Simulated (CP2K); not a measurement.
# CH4GaO (SMILES C[O][GaH]): PM3

What is the vertical ionisation energy of CH4GaO at PM3? 

The calculation is run with CP2K 2026.2.

5 further runs of the same task are left out: 1 that didn't finish, 4 set aside as unsound or not needed.

## (1) Starting point

CH4GaO has 7 atoms, charge 0, and is taken as a doublet. SMILES: `C[O][GaH]`. The coordinates come from a PBE0-D4/def2-TZVP relaxation. This is one conformer, not always the lowest.

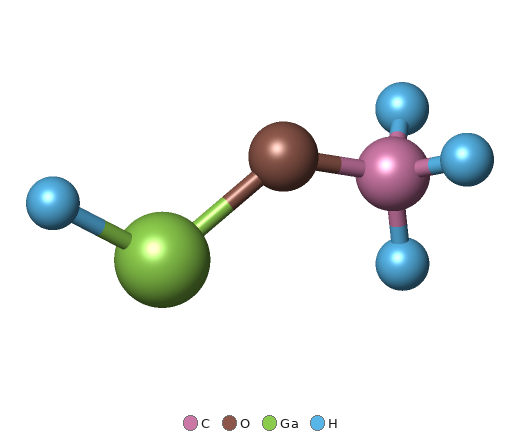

Viewed from a chosen angle; carbon pink, oxygen brown, gallium green, hydrogen blue.

## (2) Energy and forces at PM3

The input, molecule.inp:

```
&FORCE_EVAL
    METHOD QS
    &DFT
        CHARGE 0
        MULTIPLICITY 2
        SPIN_POLARIZED T
        &QS
            METHOD PM3
            EPS_DEFAULT 1.0E-10
            &SE
                &COULOMB
                    CUTOFF [angstrom] 50
                    RC_RANGE [angstrom] 0
                &END COULOMB
                &EXCHANGE
                    CUTOFF [angstrom] 50
                    RC_RANGE [angstrom] 0
                &END EXCHANGE
            &END SE
        &END QS
        # isolated system
        &POISSON
            PERIODIC NONE
            POISSON_SOLVER ANALYTIC
        &END POISSON
        # self-consistent field
        &SCF
            SCF_GUESS ATOMIC
            EPS_SCF 1.0E-06
            MAX_SCF 50
            &OT ON
                MINIMIZER DIIS
                PRECONDITIONER FULL_SINGLE_INVERSE
            &END OT
            &OUTER_SCF
                EPS_SCF 1.0E-06
                MAX_SCF 8
            &END OUTER_SCF
        &END SCF
        &PRINT
            &MOMENTS
                PERIODIC F
                REFERENCE COM
                MAX_MOMENT 1
            &END MOMENTS
            &MO_CUBES
                NLUMO 1
                NHOMO -1
                WRITE_CUBE F
            &END MO_CUBES
            &HIRSHFELD OFF
            &END HIRSHFELD
        &END PRINT
    &END DFT
    # structure
    &SUBSYS
        # vacuum box
        &CELL
            ABC [angstrom] 13.3 14.3 11.7
            PERIODIC NONE
        &END CELL
        &COORD
            UNIT bohr
            C     -1.0958522     1.5939840    -0.1303911
            O      0.6253104    -0.1976654     0.7827246
            Ga     1.5871810    -3.1216386    -0.6232317
            H     -1.9250640     1.0727975    -1.9581342
            H     -0.1545796     3.4239948    -0.3590480
            H     -2.6442938     1.8388925     1.2222749
            H      3.6072982    -4.6105538     1.0659945
        &END COORD
        &TOPOLOGY
            &CENTER_COORDINATES
            &END CENTER_COORDINATES
        &END TOPOLOGY
    &END SUBSYS
    # extra output
    &PRINT
        &FORCES ON
        &END FORCES
    &END PRINT
&END FORCE_EVAL

&GLOBAL
    PROJECT_NAME molecule
    RUN_TYPE ENERGY_FORCE
    PRINT_LEVEL MEDIUM
&END GLOBAL
```

Command:

```console
OMP_NUM_THREADS=1 cp2k.psmp -i molecule.inp > molecule.out 2>&1
```

What it wrote:

```text
CP2K| version string:                                       CP2K version 2026.2
 CP2K| Input file name                                              molecule.inp

 GLOBAL| Basis set file name                                           BASIS_SET
 GLOBAL| Potential file name                                           POTENTIAL
 GLOBAL| Coordinate file name                                      __STD_INPUT__
 GLOBAL| Method name                                                        CP2K
 GLOBAL| Project name                                                   molecule
 GLOBAL| Run type                                                   ENERGY_FORCE
 GLOBAL| FFT library                                                       FFTW3
 GLOBAL| Diagonalization library                                       ScaLAPACK
 GLOBAL| Global print level                                               MEDIUM
 GLOBAL| Total number of message passing processes                             1
 GLOBAL| Number of threads for this process                                    1
 GLOBAL| CPU model name                                                  UNKNOWN

 CELL| Volume [angstrom^3]:                                          2225.223000
 CELL| Vector a [angstrom]:      13.300     0.000     0.000   |a| =    13.300000
 CELL| Vector b [angstrom]:       0.000    14.300     0.000   |b| =    14.300000
 CELL| Vector c [angstrom]:       0.000     0.000    11.700   |c| =    11.700000
 CELL| Angle (b,c), alpha [degree]:                                    90.000000
 CELL| Angle (a,c), beta  [degree]:                                    90.000000
 CELL| Angle (a,b), gamma [degree]:                                    90.000000
 CELL| Numerically orthorhombic:                                             YES
 CELL| Periodicity                                                          NONE

 GENERATE|  Preliminary Number of Bonds generated:                             0
 GENERATE|  Achieved consistency in connectivity generation.

                                   2008 - 2015

 SEMIEMPIRICAL|                             Coulomb Integral cutoff/taper values
 SEMIEMPIRICAL| Cutoff [a.u.]                                             94.486
 SEMIEMPIRICAL| Taper  [a.u.]                                             94.486
 SEMIEMPIRICAL| Range  [a.u.]                                              0.000

 SEMIEMPIRICAL|                            Exchange Integral cutoff/taper values
 SEMIEMPIRICAL| Cutoff [a.u.]                                             94.486
 SEMIEMPIRICAL| Taper  [a.u.]                                             94.486
 SEMIEMPIRICAL| Range  [a.u.]                                              0.000

 ATOMIC KIND INFORMATION

  1. Atomic kind: C                                     Number of atoms:       1

     Orbital Basis Set                                             Carbon_STO-6G

       Number of orbital shell sets:                                           2
       Number of orbital shells:                                               2
       Number of primitive Cartesian functions:                               12
       Number of Cartesian basis functions:                                    4
       Number of spherical basis functions:                                    4
       Norm type:                                                              2

     AE Potential information for                                         Carbon
       Gaussian exponent of the core charge distribution:               3.373250
       Electronic configuration (s p d ...):                       2   2   0   0

  2. Atomic kind: O                                     Number of atoms:       1

     Orbital Basis Set                                             Oxygen_STO-6G

       Number of orbital shell sets:                                           2
       Number of orbital shells:                                               2
       Number of primitive Cartesian functions:                               12
       Number of Cartesian basis functions:                                    4
       Number of spherical basis functions:                                    4
       Norm type:                                                              2

     AE Potential information for                                         Oxygen
       Gaussian exponent of the core charge distribution:               3.753049
       Electronic configuration (s p d ...):                       2   4   0   0

  3. Atomic kind: Ga                                    Number of atoms:       1

     Orbital Basis Set                                            Gallium_STO-6G

       Number of orbital shell sets:                                           2
       Number of orbital shells:                                               2
       Number of primitive Cartesian functions:                               12
       Number of Cartesian basis functions:                                    4
       Number of spherical basis functions:                                    4
       Norm type:                                                              2

     AE Potential information for                                        Gallium
       Gaussian exponent of the core charge distribution:               1.259763
       Electronic configuration (s p d ...):                       2   1   0   0

  4. Atomic kind: H                                     Number of atoms:       4

     Orbital Basis Set                                           Hydrogen_STO-6G

       Number of orbital shell sets:                                           1
       Number of orbital shells:                                               1
       Number of primitive Cartesian functions:                                6
       Number of Cartesian basis functions:                                    1
       Number of spherical basis functions:                                    1
       Norm type:                                                              2

     AE Potential information for                                       Hydrogen
       Gaussian exponent of the core charge distribution:              12.500000
       Electronic configuration (s p d ...):                       1   0   0   0

 MOLECULE KIND INFORMATION

 All atoms are their own molecule, skipping detailed information

 TOTAL NUMBERS AND MAXIMUM NUMBERS

  Total number of            - Atomic kinds:                                   4
                             - Atoms:                                          7
                             - Shell sets:                                    10
                             - Shells:                                        10
                             - Primitive Cartesian functions:                 60
                             - Cartesian basis functions:                     16
                             - Spherical basis functions:                     16

  Maximum angular momentum of the orbital basis functions:                     1

 MODULE QUICKSTEP: ATOMIC COORDINATES IN ANGSTROM

   Atom Kind Element         X             Y             Z       Z(eff)     Mass
      1    1 C     6      5.815300      8.307450      5.975700   4.0000  12.0107
      2    2 O     8      6.726100      7.359350      6.458900   6.0000  15.9994
      3    3 Ga   31      7.235100      5.812050      5.714900   3.0000  69.7230
      4    4 H     1      5.376500      8.031650      5.008500   1.0000   1.0079
      5    4 H     1      6.313400      9.275850      5.854700   1.0000   1.0079
      6    4 H     1      4.995900      8.437050      6.691500   1.0000   1.0079
      7    4 H     1      8.304100      5.024150      6.608800   1.0000   1.0079

 SCF PARAMETERS         Density guess:                                    ATOMIC
                        --------------------------------------------------------
                        max_scf:                                              50
                        max_scf_history:                                       0
                        max_diis:                                              4
                        --------------------------------------------------------
                        eps_scf:                                        1.00E-06
                        eps_scf_history:                                0.00E+00
                        eps_diis:                                       0.00E+00
                        eps_eigval:                                     1.00E-05
                        --------------------------------------------------------
                        level_shift [a.u.]:                             0.000000
                        --------------------------------------------------------
                        Outer loop SCF in use
                        No variables optimised in outer loop
                        eps_scf                                         1.00E-06
                        max_scf                                                8
                        No outer loop optimization
                        step_size                                       5.00E-01

 PW_GRID| Information for grid number                                          1
 PW_GRID| Cutoff [a.u.]                                                      1.0
 PW_GRID| spherical cutoff:                                                   NO
 PW_GRID|   Bounds   1             -6       5                Points:          12
 PW_GRID|   Bounds   2             -7       7                Points:          15
 PW_GRID|   Bounds   3             -4       4                Points:           9
 PW_GRID| Volume element (a.u.^3)   9.269         Volume (a.u.^3)     15016.5493
 PW_GRID| Grid span                                                    FULLSPACE

 POISSON| Solver                                                        ANALYTIC
 POISSON| Periodicity                                                       NONE

 Extrapolation method: initial_guess

 Spin 1

 Number of electrons:                                                          9
 Number of occupied orbitals:                                                  9
 Number of molecular orbitals:                                                 9

 Spin 2

 Number of electrons:                                                          8
 Number of occupied orbitals:                                                  8
 Number of molecular orbitals:                                                 8

 Number of orbital functions:                                                 16
 Number of independent orbital functions:                                     16

 SCF WAVEFUNCTION OPTIMIZATION

  ----------------------------------- OT ---------------------------------------
  Minimizer      : DIIS                : direct inversion
                                         in the iterative subspace
                                         using   7 DIIS vectors
                                         safer DIIS on
  Preconditioner : FULL_SINGLE_INVERSE : inversion of
                                         H + eS - 2*(Sc)(c^T*H*c+const)(Sc)^T
  Precond_solver : DEFAULT
  stepsize       :    0.08000000                  energy_gap     :    0.08000000
  eps_taylor     :   0.10000E-15                  max_taylor     :             4
  ----------------------------------- OT ---------------------------------------

  Step     Update method      Time    Convergence         Total energy    Change
  ------------------------------------------------------------------------------
     1 OT DIIS     0.80E-01    0.0     0.18569173       -16.3736170639 -1.64E+01
     2 OT DIIS     0.80E-01    0.0     0.15796938       -17.0684940698 -6.95E-01
     3 OT DIIS     0.80E-01    0.0     0.12111146       -17.5988221066 -5.30E-01
[... 46 lines of this table left out ...]
    50 OT DIIS     0.80E-01    0.0     0.00085346       -19.5550270159 -1.78E-04

  Leaving inner SCF loop after reaching    50 steps.

  Core-core repulsion energy [eV]:                            738.13508351075427
  Core Hamiltonian energy [eV]:                              -833.92207826297181
  Two-electron integral energy [eV]:                         -872.66470340347030
  Electronic energy [eV]:                                   -1270.25442996470701

  Total energy [eV]:                                         -532.11934645395274

  Atomic reference energy [eV]:                               532.06008387895326
  Heat of formation [kcal/mol]:                                -1.36662755369515

  outer SCF iter =    1 RMS gradient =   0.85E-03 energy =        -19.5550270159

  ----------------------------------- OT ---------------------------------------
  Minimizer      : DIIS                : direct inversion
                                         in the iterative subspace
                                         using   7 DIIS vectors
                                         safer DIIS on
  Preconditioner : FULL_SINGLE_INVERSE : inversion of
                                         H + eS - 2*(Sc)(c^T*H*c+const)(Sc)^T
  Precond_solver : DEFAULT
  stepsize       :    0.08000000                  energy_gap     :    0.08000000
  eps_taylor     :   0.10000E-15                  max_taylor     :             4
  ----------------------------------- OT ---------------------------------------

  Step     Update method      Time    Convergence         Total energy    Change
  ------------------------------------------------------------------------------
     1 OT DIIS     0.80E-01    0.0     0.00350760       -19.5553188182 -2.92E-04
     2 OT DIIS     0.80E-01    0.0     0.00311181       -19.5555707899 -2.52E-04
     3 OT DIIS     0.80E-01    0.0     0.00194690       -19.5563873324 -8.17E-04
[... 34 lines of this table left out ...]
    38 OT DIIS     0.80E-01    0.0     0.00000072       -19.5577668365 -3.15E-10

  *** SCF run converged in    38 steps ***

  Core-core repulsion energy [eV]:                            738.13508351075427
  Core Hamiltonian energy [eV]:                              -835.67766972851666
  Two-electron integral energy [eV]:                         -869.30262909686314
  Electronic energy [eV]:                                   -1270.32898427694818

  Total energy [eV]:                                         -532.19390076619413

  Atomic reference energy [eV]:                               532.06008387895326
  Heat of formation [kcal/mol]:                                -3.08589097342905

  outer SCF iter =    2 RMS gradient =   0.72E-06 energy =        -19.5577668365
  outer SCF loop converged in   2 iterations or   88 steps

 POPULATION ANALYSIS

 # Atom  Element  Kind  Atomic population (alpha,beta)   Net charge  Spin moment
      1     C        1           1.914030     1.929054     0.156916    -0.015024
      2     O        2           3.425210     3.268452    -0.693662     0.156757
      3     Ga       3           1.271624     1.065650     0.662726     0.205974
      4     H        4           0.510196     0.513547    -0.023744    -0.003351
      5     H        4           0.504471     0.500748    -0.005219     0.003723
      6     H        4           0.504491     0.500786    -0.005277     0.003705
      7     H        4           0.869978     0.221762    -0.091740     0.648216
 # Total charge and spin         9.000000     8.000000     0.000000

 SE_DIPOLE| Dipole type                                             non-periodic
 SE_DIPOLE| Moment [a.u.]          -0.07057531       0.89346338       0.77996318
 SE_DIPOLE| Moment [Debye]         -0.17938453       2.27095718       1.98246846
 SE_DIPOLE| Derivative [a.u.]       0.00000000       0.00000000       0.00000000

 *** WARNING in qs_scf_post_se.F:140 :: Printing of MO cube files not ***
 *** implemented for Semi-Empirical method.                           ***

 ENERGY| Total FORCE_EVAL ( QS ) energy [hartree]            -19.557766836582740

 FORCES| Atomic forces [hartree/bohr]
 FORCES|   Atom     x               y               z               |f|
 FORCES|      1  2.14468266E-02 -2.03830990E-02  1.33175140E-02   3.24467760E-02
 FORCES|      2 -2.01065665E-02  1.62201596E-02 -1.53405045E-02   3.00449442E-02
 FORCES|      3 -1.87031325E-02  1.99068676E-02 -9.52718440E-03   2.89284943E-02
[... 4 lines of this table left out ...]
 FORCES| Sum     0.00000000E+00  1.04083409E-16  2.63677968E-16
 FORCES| Total atomic force                                       2.83477383E-16

 MEMORY| Estimated peak process memory [MiB]                                 139

 -------------------------------------------------------------------------------
 ----                             MULTIGRID INFO                            ----
 -------------------------------------------------------------------------------
 total grid count     :          1806              cutoff [a.u.]            1.00

 -------------------------------------------------------------------------------
 -                                                                             -
 -                                T I M I N G                                  -
 -                                                                             -
 -------------------------------------------------------------------------------
 SUBROUTINE                       CALLS  ASD         SELF TIME        TOTAL TIME
                                MAXIMUM       AVERAGE  MAXIMUM  AVERAGE  MAXIMUM
 CP2K                                 1  1.0    0.004    0.004    1.851    1.851
 qs_forces                            1  2.0    0.000    0.000    1.841    1.841
 qs_energies                          1  3.0    0.000    0.000    1.839    1.839
 scf_env_do_scf                       1  4.0    0.000    0.000    1.834    1.834
 scf_env_do_scf_inner_loop           88  5.0    0.005    0.005    1.810    1.810
 qs_scf_new_mos                      88  6.0    0.000    0.000    1.684    1.684
 qs_scf_loop_do_ot                   88  7.0    0.001    0.001    1.684    1.684
 ot_scf_mini                         88  8.0    0.002    0.002    1.613    1.613
 dbcsr_multiply_generic            4008 11.3    0.097    0.097    1.449    1.449
 ot_mini                             88  9.0    0.001    0.001    1.143    1.143
 qs_ot_get_derivative               176 10.0    0.001    0.001    0.975    0.975
 make_m2s                          8016 12.3    0.047    0.047    0.592    0.592
 qs_ot_get_derivative_taylor         78 11.0    0.003    0.003    0.405    0.405
 multiply_cannon                   4008 12.3    0.236    0.236    0.402    0.402
 qs_ot_get_derivative_diag           98 11.0    0.002    0.002    0.372    0.372
 -------------------------------------------------------------------------------

 -------------------------------------------------------------------------------
```

Run time: 2.2 s. Hardware: 1 thread of Arm Neoverse N1, shared host; peak memory 0.14 GiB.

[end of part 1 of 2]
